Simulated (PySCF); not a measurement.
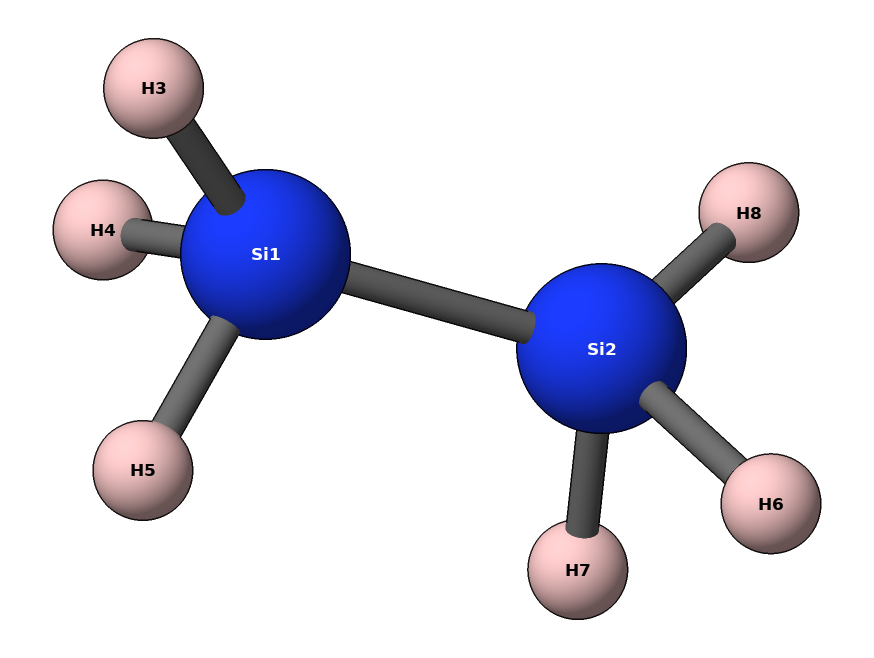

The questions are on isotropic NMR shieldings of the Si atoms. Geometry: a distorted geometry made from a computed GFN2-xTB structure, not a minimum. Method: GIAO PBE0/pcSseg-1 NMR shielding, non-relativistic, gas phase (PySCF 2.14.0).

Give the isotropic NMR shieldings of the Si atoms atom by atom.

| atom | σ (ppm) |
| --- | --- |
| Si1 | 481.1 |
| Si2 | 464.2 |

Run time: the PBE0/pcSseg-1 NMR shielding run behind this (8 atoms in its input) took 3 s on one thread (processor not recorded).
